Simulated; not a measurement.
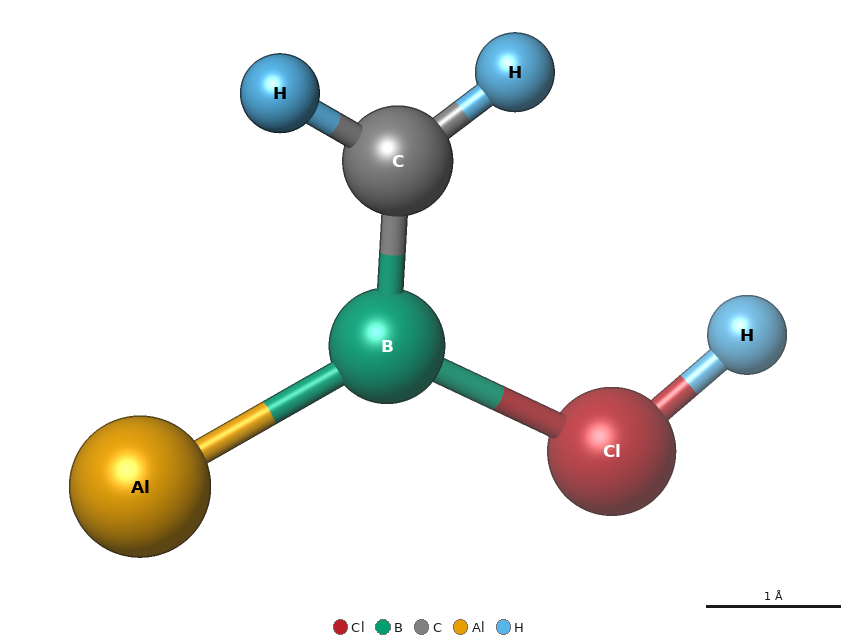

Distant atoms are faded towards the background colour. Computed geometry: PBE-D4/def2-SVP optimisation. No frequency run is at hand to confirm it as a minimum. Masses are those of the most abundant isotopes; constants are for the rigid equilibrium geometry.

**What kind of rotor is it, and what are its rotational constants in GHz?**

An asymmetric top (Cs): A = 6.86, B = 2.32, C = 1.73 GHz. Ray's parameter κ is −0.77, nearer the prolate limit.

Timing: the run behind this (7 atoms in its input) took 16 s of wall time on 2 threads of Arm Neoverse V1. The host was shared with other jobs. The program was a development build.
